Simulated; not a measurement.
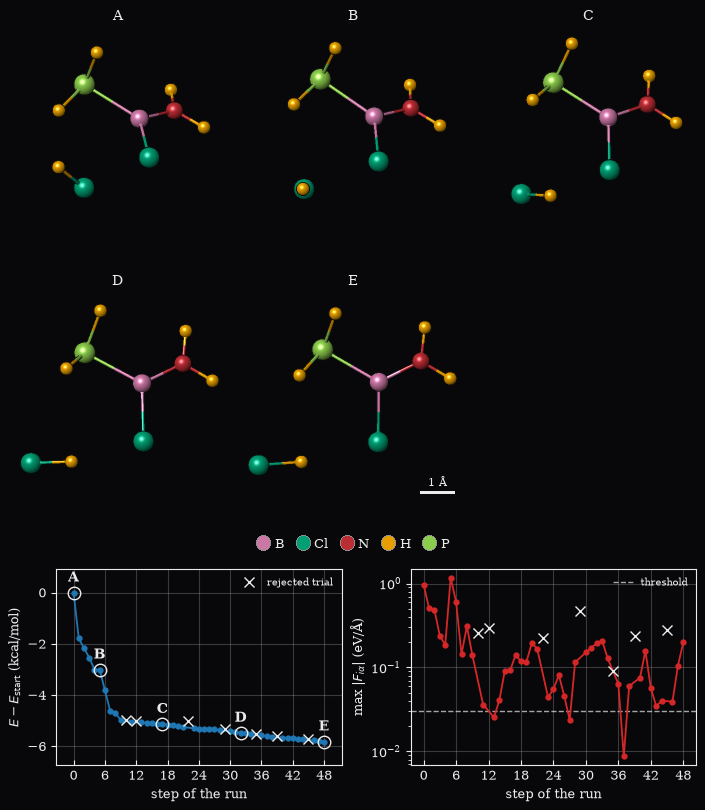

Frames of a relaxation of BPNH₅Cl₂, marked on the history of the run. A ball-and-stick model, seen at a tilt.

The run was meant to prepare an end point of a later path (reaction) calculation, from a guessed geometry; whether the relaxed structure still is that end point isn't judged here.

Computed with RKS PBE0-D4/def2-SVP. Set-up: no spin polarisation; force threshold 0.03 eV/Å; at most 50 steps.

Q: What happens along the run?

A: The relaxation stopped without meeting its thresholds, so the last structure isn't shown to be converged. After 41 accepted moves (48 points after the start) the energy has fallen by 5.81 kcal/mol. The largest force component goes from 0.97 to 0.2 eV/Å. The line search rejected the trial steps at points 10, 12, 22, 29, 35, 39, 45 of the run, counted from 0. The forces were under the threshold at step 13 (counted from 0), but the run went on from there. A Cl atom moves most after the best rigid fit: 2.35 Å. Largest moves by element: Cl 2.35 Å, H 1.68 Å, N 0.72 Å, B 0.52 Å, P 0.46 Å. Some distances before and after: Cl–H 1.329 → 1.303 Å, B–Cl 1.783 → 1.797 Å. Bond angles that change, for instance: N–B–P 119.5° → 123.8°, H–P–H 92.1° → 95.9°, Cl–B–P 122.3° → 118.7°. Among other motions, groups turn about B–P by about 65°. From step 0 to 5: an H atom moves most (0.74 Å), energy −3.01 kcal/mol. From step 5 to 17: a Cl atom moves most (0.59 Å), energy −2.12 kcal/mol. From step 17 to 32: a Cl atom moves most (0.78 Å), energy −0.34 kcal/mol. From step 32 to 48: Cl atoms move most (0.88 Å), energy −0.34 kcal/mol.

Limits of the set-up: the start holds two separate molecules, 2.2 Å apart at their closest, whose relative position is a soft coordinate.

Timing: a run of the PBE0-D4/def2-SVP relaxation behind this (10 atoms in its input) lasted 2.3 min of wall time on 2 threads of Arm Neoverse V2, with a peak memory of 0.25 GiB. The command was `dft run input.yaml --threads 2 --pin off --max-ram 3072MiB --backend cpu --events-out ev --progress --plain --runs-dir out`. The host was shared, and the program was a development build.
